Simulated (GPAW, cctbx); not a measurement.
# Structure factors of HgTe by PBE, LDA and SCAN

HgTe (space group F4̄3m, No. 216), with a = 6.655 Å. The same cell was run with PBE, LDA and SCAN in GPAW, and the bars show how far three structure factors of the conventional cell lie from those by PBE. The geometry is the one relaxed with PBE. Core electrons are frozen as in free atoms, for SCAN as in those by PBE.

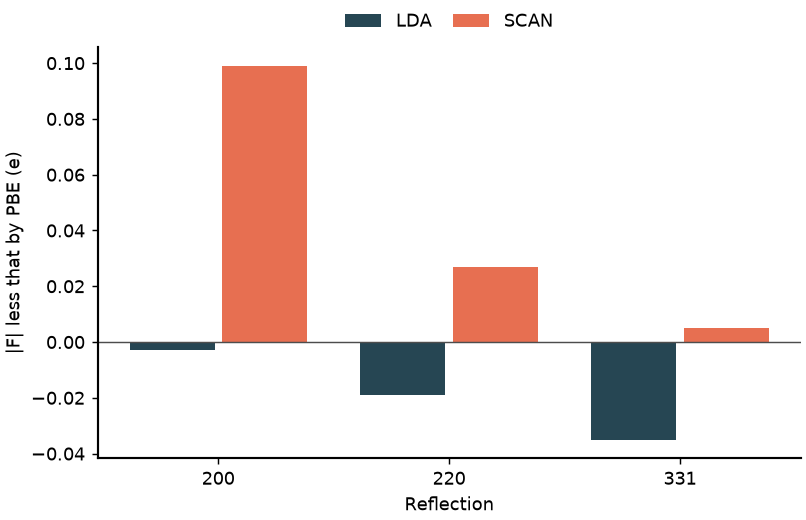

| functional | F(200) (e) | F(220) (e) | F(331) (e) |
| --- | --- | --- | --- |
| PBE | 108.639 | 431.237 | 271.157 |
| LDA | 108.636 | 431.218 | 271.122 |
| SCAN | 108.738 | 431.264 | 271.162 |

The largest difference is 0.099 e, by SCAN on 200. For comparison, bonding itself changes |F| of 200 by −0.559 e with PBE, so the choice of functional is a small correction to it.

Unless a measurement is named, the values are calculated.

Run times and hardware (HgTe), all on 1 thread of Intel Xeon at 2.80GHz (Skylake/Cascade Lake), shared host:

| program | run | level | atoms | k-mesh | cutoff | runs | wall time |
| --- | --- | --- | --- | --- | --- | --- | --- |
| GPAW | SCF and density | PBE | 2 | 6×6×6 | 450 eV | 1 | 20 s |
| cctbx | structure factors | – | – | – | – | 3 | 0.47 to 0.64 s each |
| GPAW | SCF and density | LDA | 2 | 6×6×6 | 450 eV | 1 | 19 s |
| GPAW | SCF and density | SCAN | 2 | 6×6×6 | 450 eV | 1 | 64 s |

Each time is that of one step. Some steps read the files of earlier runs, which need not all be listed here.
